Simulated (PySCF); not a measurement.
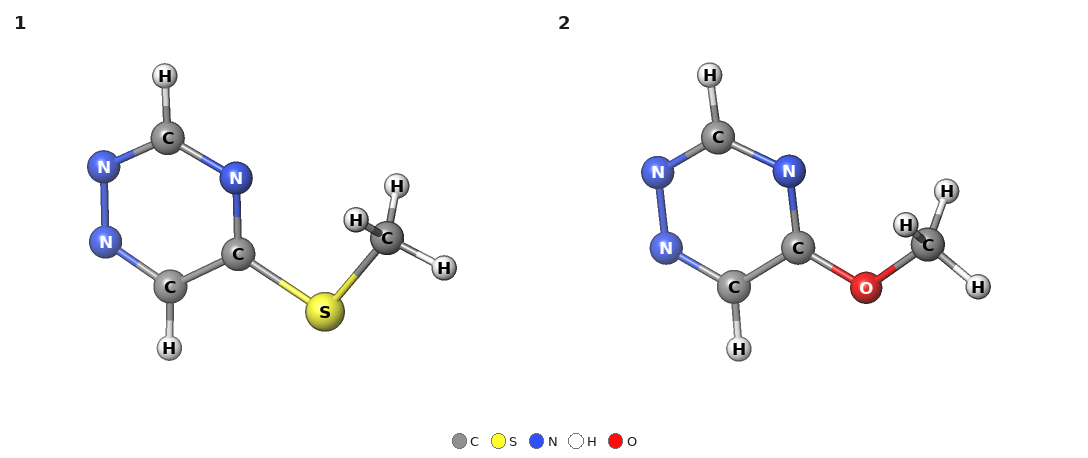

2 molecules with one skeleton, seen from the same side and at one scale. Each species is neutral and a spin singlet. Computed geometries: GFN2-xTB optimisations, one conformation each. Properties computed with PySCF 2.14.0.

One atom differs, called X below: S in panel 1, O in panel 2. Their formulas are C4H5N3S (`CSc1cnncn1`), C4H5N3O (`COc1cnncn1`).

**In which is the mean static polarisability larger (ωB97X-D/def2-SVPD)?**

In panel 1 (X = S).

**In which is the lowest vertical singlet excitation larger (ωB97X-D/def2-SVPD)?**

In panel 2 (X = O).

Give the values. With GFN2-xTB: angle C–X–C (°). With ωB97X-D/def2-SVPD: dipole moment (D), HOMO energy (Kohn–Sham orbital) (eV), HOMO–LUMO gap (eV), mean static polarisability (bohr³), lowest vertical singlet excitation (eV).

```tsv
quantity	1 (S)	2 (O)	2 − 1
angle C–X–C (°)	100.1	116.5	+16.4
dipole moment (D)	3.77	4.02	+0.25
HOMO energy (Kohn–Sham orbital) (eV)	−8.86	−8.88	−0.02
HOMO–LUMO gap (eV)	8.62	8.91	+0.29
mean static polarisability (bohr³)	87.4	69.5	−17.9
lowest vertical singlet excitation (eV)	3.37	3.57	+0.20
```

Time and hardware: 3 timed runs behind this (inputs of 13 atoms) took 52 s to 1.7 min of wall time each, on one thread (processor not recorded).
